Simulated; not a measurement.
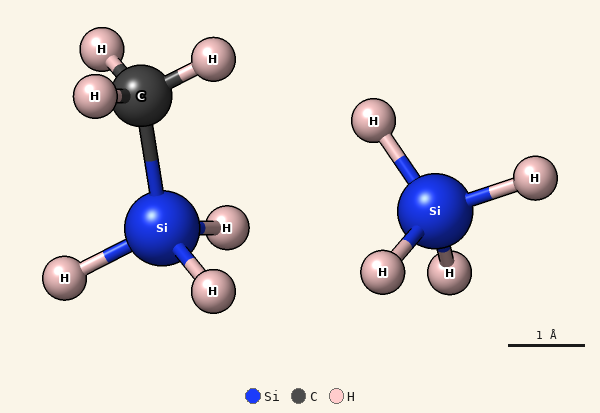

*The structure as given in the input (ball-and-stick view, seen at a tilt).*

# CH10Si2: nudged elastic band (part 1 of 2)

CH10Si2, computed with RKS BLYP-D4/6-31G*.

It belongs to a series of runs on one base structure; here: band between the two ends.

Input file:
```yaml
crystal:
  periodic: [false, false, false]
  atoms:
    - { symbol: Si, position_ang: [0.532185, -0.15789, 0.14546] }
    - { symbol: C, position_ang: [0.833268, -0.111811, 2.018329] }
    - { symbol: H, position_ang: [-0.094431, -0.342872, 2.566091] }
    - { symbol: H, position_ang: [1.596347, -0.850245, 2.313667] }
    - { symbol: H, position_ang: [1.17929, 0.884445, 2.339629] }
    - { symbol: H, position_ang: [1.792848, 0.126342, -0.613623] }
    - { symbol: H, position_ang: [-0.483313, 0.870081, -0.24935] }
    - { symbol: H, position_ang: [0.020497, -1.499152, -0.283913] }
    - { symbol: Si, position_ang: [-3.479672, 0.661257, 1.18067] }
    - { symbol: H, position_ang: [-3.435865, -0.21364, -0.029116] }
    - { symbol: H, position_ang: [-4.841998, 0.597583, 1.794429] }
    - { symbol: H, position_ang: [-3.170777, 2.071483, 0.796621] }
    - { symbol: H, position_ang: [-2.47338, 0.185319, 2.17611] }
basis:
  gaussian: { orbitals: "6-31G*" }
hamiltonian:
  xc: blyp
  dispersion: d4
neb:
  order_check: false
  images: 5
  f_tol: 0.05
  max_iterations: 60
  spring: 0.5
  final_atoms:
    - { symbol: Si, position_ang: [-0.70044645, 0.11983931, -0.64198359] }
    - { symbol: C, position_ang: [0.37261972, -0.24056602, 3.09525067] }
    - { symbol: H, position_ang: [0.66391611, -0.47782733, 4.1295955] }
    - { symbol: H, position_ang: [0.97942601, -0.83622759, 2.39711389] }
    - { symbol: H, position_ang: [0.53948176, 0.82978876, 2.90289273] }
    - { symbol: H, position_ang: [0.4293448, 0.86958393, -0.00989789] }
    - { symbol: H, position_ang: [-0.70652494, 0.4292998, -2.10834697] }
    - { symbol: H, position_ang: [-0.45288177, -1.34761142, -0.47408007] }
    - { symbol: Si, position_ang: [-2.76529937, 0.73377461, 0.31959894] }
    - { symbol: H, position_ang: [-3.89863601, 0.09555725, -0.42443864] }
    - { symbol: H, position_ang: [-2.84474458, 0.30243978, 1.75065271] }
    - { symbol: H, position_ang: [-2.94909331, 2.21973632, 0.26656811] }
    - { symbol: H, position_ang: [-0.69216297, -0.47688738, 2.95207863] }
  initial_path:
    images:
      - { positions_ang: [[0.532185, -0.15789, 0.14546], [0.833268, -0.111811, 2.018329], [-0.094431, -0.342872, 2.566091], [1.596347, -0.850245, 2.313667], [1.17929, 0.884445, 2.339629], [1.792848, 0.126342, -0.613623], [-0.483313, 0.870081, -0.24935], [0.020497, -1.499152, -0.283913], [-3.479672, 0.661257, 1.18067], [-3.435865, -0.21364, -0.029116], [-4.841998, 0.597583, 1.794429], [-3.170777, 2.071483, 0.796621], [-2.47338, 0.185319, 2.17611]] }
      - { positions_ang: [[0.35151368, -0.10726497, 0.09453325], [0.55878672, -0.07304571, 2.08307531], [-0.39186507, -0.32925541, 2.57518035], [1.32424365, -0.80202135, 2.40232008], [0.86819619, 0.93173262, 2.41847351], [1.64943611, 0.08102633, -0.57764142], [-0.55578837, 0.97462611, -0.33058508], [-0.22062627, -1.39912, -0.34986405], [-3.10445219, 0.58558553, 1.05577699], [-3.38938143, -0.26674934, -0.00720638], [-4.04587862, 0.42583004, 1.93608886], [-3.00452561, 1.99723135, 0.74234985], [-2.06465978, 0.2023248, 2.11250274]] }
      - { positions_ang: [[0.17084236, -0.05663994, 0.0436065], [0.28430544, -0.03428042, 2.14782162], [-0.68929913, -0.31563882, 2.5842697], [1.0521403, -0.75379771, 2.49097315], [0.55710237, 0.97902024, 2.49731801], [1.50602421, 0.03571065, -0.54165984], [-0.62826373, 1.07917121, -0.41182016], [-0.46174954, -1.29908799, -0.4158151], [-2.72923238, 0.50991406, 0.93088397], [-3.34289787, -0.31985868, 0.01470324], [-3.24975925, 0.25407708, 2.07774872], [-2.83827422, 1.9229797, 0.68807871], [-1.65593956, 0.2193306, 2.04889547]] }
      - { positions_ang: [[-0.00982897, -0.00601491, -0.00732025], [0.00982416, 0.00448487, 2.21256793], [-0.9867332, -0.30202223, 2.59335906], [0.78003695, -0.70557406, 2.57962623], [0.24600856, 1.02630787, 2.57616252], [1.36261232, -0.00960502, -0.50567826], [-0.7007391, 1.18371632, -0.49305524], [-0.70287281, -1.19905599, -0.48176615], [-2.35401257, 0.4342426, 0.80599096], [-3.2964143, -0.37296802, 0.03661287], [-2.45363987, 0.08232412, 2.21940857], [-2.67202282, 1.84872804, 0.63380756], [-1.24721934, 0.23633641, 1.98528821]] }
      - { positions_ang: [[-0.2400348, 0.03593649, -0.21887469], [0.13075601, -0.07719876, 2.50679551], [-0.43651677, -0.36062393, 3.10543787], [0.84649997, -0.74912524, 2.51878878], [0.34383296, 0.9608015, 2.68507259], [1.05152314, 0.28345796, -0.34041814], [-0.70266771, 0.93224414, -1.03148582], [-0.61954246, -1.24857446, -0.47920412], [-2.49110817, 0.5340866, 0.64386029], [-3.49715487, -0.21679293, -0.11707097], [-2.58400811, 0.15569601, 2.06315662], [-2.76437965, 1.97239747, 0.51139441], [-1.06220055, -0.00140486, 2.30755168]] }
      - { positions_ang: [[-0.47024062, 0.0778879, -0.43042914], [0.25168787, -0.15888239, 2.80102309], [0.11369967, -0.41922563, 3.61751669], [0.91296299, -0.79267641, 2.45795134], [0.44165736, 0.89529513, 2.79398266], [0.74043397, 0.57652094, -0.17515802], [-0.70459633, 0.68077197, -1.5699164], [-0.53621212, -1.29809294, -0.4766421], [-2.62820377, 0.6339306, 0.48172961], [-3.69789544, -0.06061784, -0.27075481], [-2.71437634, 0.22906789, 1.90690466], [-2.85673648, 2.09606689, 0.38898126], [-0.87718176, -0.23914612, 2.62981515]] }
      - { positions_ang: [[-0.70044645, 0.11983931, -0.64198359], [0.37261972, -0.24056602, 3.09525067], [0.66391611, -0.47782733, 4.1295955], [0.97942601, -0.83622759, 2.39711389], [0.53948176, 0.82978876, 2.90289273], [0.4293448, 0.86958393, -0.00989789], [-0.70652494, 0.4292998, -2.10834697], [-0.45288177, -1.34761142, -0.47408007], [-2.76529937, 0.73377461, 0.31959894], [-3.89863601, 0.09555725, -0.42443864], [-2.84474458, 0.30243978, 1.75065271], [-2.94909331, 2.21973632, 0.26656811], [-0.69216297, -0.47688738, 2.95207863]] }
```

Run on 1 thread of Arm Neoverse V1, 24 GiB of memory available, shared host.

Run as:
```bash
dft run input.yaml --threads 1 --pin off --max-ram 2048MiB --backend cpu --events-out ev --progress --plain --runs-dir out
```

The program's output:
```
Engine: dft, aarch64-unknown-linux-gnu
Functional definition: BLYP
  parameter beta = 0.0042
  parameter a = 0.04918
  parameter b = 0.132
  parameter c = 0.2533
  parameter d = 0.349
  exchange = b88_x(beta = beta)
  correlation = lyp_c(a = a, b = b, c = c, d = d)
1035 factors; their error is unknown
mean field evaluation 1: about -16945.6234 eV, gradient 5.1e1 eV
mean field evaluation 2: about -16937.9776 eV, gradient 6.9e1 eV
mean field evaluation 4: about -16952.1717 eV, gradient 1.2e0 eV
mean field evaluation 8: about -16952.0889 eV, gradient 1.7e-1 eV
mean field -16952.08898936 eV, -622.9777798203 hartree, gradient 4.3e-5 eV, S^2 0.000000; 0 other end points of the search recorded, 0 dependent functions left out
the calculation of the forces begins
reference -16952.08936716 eV, -622.9777937044 hartree; 22, 22 occupied and 51, 51 virtual orbitals, 1035 factors
1035 factors; their error is unknown
mean field evaluation 16: about -16946.2722 eV, gradient 4.9e1 eV
mean field -16952.27918325 eV, -622.9847693169 hartree, gradient 5.0e-5 eV, S^2 0.000000; 0 other end points of the search recorded, 0 dependent functions left out
[... from here on the field's lines of each further geometry are left out, up to the last ...]
NEB iter   1: max|band force component| = 1.362e1 eV/Å  barrier→ = 7.5824 eV  barrier← = 7.7735 eV  Δτ_max = 0.2000 Å  (173 SCF iters)
NEB iter   2: max|band force component| = 3.347e0 eV/Å  barrier→ = 5.2781 eV  barrier← = 5.4692 eV  Δτ_max = 0.2000 Å  (136 SCF iters)
NEB iter   3: max|band force component| = 2.288e0 eV/Å  barrier→ = 4.1099 eV  barrier← = 4.3010 eV  Δτ_max = 0.2000 Å  (129 SCF iters)
NEB iter   4: max|band force component| = 1.373e0 eV/Å  barrier→ = 3.4492 eV  barrier← = 3.6403 eV  Δτ_max = 0.2000 Å  (131 SCF iters)
NEB iter   5: max|band force component| = 9.157e-1 eV/Å  barrier→ = 3.2001 eV  barrier← = 3.3911 eV  Δτ_max = 0.1919 Å  (127 SCF iters)
NEB iter   6: max|band force component| = 1.688e0 eV/Å  barrier→ = 3.3898 eV  barrier← = 3.5808 eV  Δτ_max = 0.1024 Å  (134 SCF iters)
NEB iter   7: max|band force component| = 7.662e-1 eV/Å  barrier→ = 2.8776 eV  barrier← = 3.0687 eV  Δτ_max = 0.2000 Å  (129 SCF iters)
NEB iter   8: max|band force component| = 5.917e-1 eV/Å  barrier→ = 2.5265 eV  barrier← = 2.7175 eV  Δτ_max = 0.2000 Å  (128 SCF iters)
NEB iter   9: max|band force component| = 5.401e-1 eV/Å  barrier→ = 2.3837 eV  barrier← = 2.5747 eV  Δτ_max = 0.2000 Å  (126 SCF iters)
NEB iter  10: max|band force component| = 1.009e0 eV/Å  barrier→ = 2.2148 eV  barrier← = 2.4058 eV  CI = image 3  Δτ_max = 0.2000 Å  (126 SCF iters)
NEB iter  11: max|band force component| = 1.474e0 eV/Å  barrier→ = 2.7534 eV  barrier← = 2.9444 eV  CI = image 3  Δτ_max = 0.1962 Å  (127 SCF iters)
NEB iter  12: max|band force component| = 1.710e0 eV/Å  barrier→ = 2.6704 eV  barrier← = 2.8615 eV  CI = image 3  Δτ_max = 0.1967 Å  (126 SCF iters)
NEB iter  13: max|band force component| = 1.916e0 eV/Å  barrier→ = 2.6441 eV  barrier← = 2.8351 eV  CI = image 3  Δτ_max = 0.1970 Å  (127 SCF iters)
NEB iter  14: max|band force component| = 2.159e0 eV/Å  barrier→ = 2.6904 eV  barrier← = 2.8815 eV  CI = image 3  Δτ_max = 0.1973 Å  (128 SCF iters)
NEB iter  15: max|band force component| = 2.227e0 eV/Å  barrier→ = 2.7834 eV  barrier← = 2.9745 eV  CI = image 3  Δτ_max = 0.1979 Å  (128 SCF iters)
NEB iter  16: max|band force component| = 2.127e0 eV/Å  barrier→ = 3.0296 eV  barrier← = 3.2207 eV  CI = image 3  Δτ_max = 0.2000 Å  (126 SCF iters)
NEB iter  17: max|band force component| = 1.391e0 eV/Å  barrier→ = 3.3587 eV  barrier← = 3.5497 eV  CI = image 3  Δτ_max = 0.1796 Å  (129 SCF iters)
NEB iter  18: max|band force component| = 3.365e-1 eV/Å  barrier→ = 3.4049 eV  barrier← = 3.5960 eV  CI = image 3  Δτ_max = 0.0658 Å  (134 SCF iters)
NEB iter  19: max|band force component| = 1.684e-1 eV/Å  barrier→ = 3.4017 eV  barrier← = 3.5928 eV  CI = image 3  Δτ_max = 0.0386 Å  (133 SCF iters)
NEB iter  20: max|band force component| = 1.626e-1 eV/Å  barrier→ = 3.3964 eV  barrier← = 3.5875 eV  CI = image 3  Δτ_max = 0.0248 Å  (132 SCF iters)
NEB iter  21: max|band force component| = 1.284e-1 eV/Å  barrier→ = 3.3947 eV  barrier← = 3.5858 eV  CI = image 3  Δτ_max = 0.0322 Å  (129 SCF iters)
NEB iter  22: max|band force component| = 3.510e-2 eV/Å  barrier→ = 3.3924 eV  barrier← = 3.5835 eV  CI = image 3  Δτ_max = 0.0296 Å  (133 SCF iters)
NEB iter  23: max|band force component| = 4.224e-2 eV/Å  barrier→ = 3.3914 eV  barrier← = 3.5825 eV  CI = image 3  Δτ_max = 0.0307 Å  (29 SCF iters)
NEB iter  24: max|band force component| = 7.136e-2 eV/Å  barrier→ = 3.3905 eV  barrier← = 3.5815 eV  CI = image 3  Δτ_max = 0.0153 Å  (27 SCF iters)
NEB iter  25: max|band force component| = 7.841e-2 eV/Å  barrier→ = 3.3900 eV  barrier← = 3.5810 eV  CI = image 3  Δτ_max = 0.0307 Å  (133 SCF iters)
NEB iter  26: max|band force component| = 9.703e-2 eV/Å  barrier→ = 3.3890 eV  barrier← = 3.5800 eV  CI = image 3  Δτ_max = 0.0614 Å  (132 SCF iters)
NEB iter  27: max|band force component| = 9.161e-2 eV/Å  barrier→ = 3.3876 eV  barrier← = 3.5786 eV  CI = image 3  Δτ_max = 0.0967 Å  (128 SCF iters)
NEB iter  28: max|band force component| = 6.953e-2 eV/Å  barrier→ = 3.3866 eV  barrier← = 3.5777 eV  CI = image 3  Δτ_max = 0.0972 Å  (127 SCF iters)
NEB iter  29: max|band force component| = 8.907e-2 eV/Å  barrier→ = 3.3868 eV  barrier← = 3.5778 eV  CI = image 3  Δτ_max = 0.0490 Å  (129 SCF iters)
NEB iter  30: max|band force component| = 6.301e-2 eV/Å  barrier→ = 3.3840 eV  barrier← = 3.5751 eV  CI = image 3  Δτ_max = 0.0285 Å  (130 SCF iters)
the calculation of the forces begins
reference -16952.23080615 eV, -622.9829914914 hartree; 22, 22 occupied and 51, 51 virtual orbitals, 1035 factors
1035 factors; their error is unknown
mean field evaluation 1184: about -16948.5791 eV, gradient 5.7e-3 eV
mean field -16948.57911916 eV, -622.8487944697 hartree, gradient 1.3e-5 eV, S^2 0.000000; 1 other end points of the search recorded, 0 dependent functions left out
the calculation of the forces begins
reference -16948.57947306 eV, -622.8488074751 hartree; 22, 22 occupied and 51, 51 virtual orbitals, 1035 factors
NEB iter  31: max|band force component| = 4.768e-2 eV/Å  barrier→ = 3.3832 eV  barrier← = 3.5743 eV  CI = image 3  Δτ_max = 0.0000 Å  (257 SCF iters)
```

Time and hardware: the BLYP-D4/6-31G* path search behind this (13 atoms in its input) took 7.1 min of wall time on one thread of Arm Neoverse V1. The machine was shared, and the program was a development build.
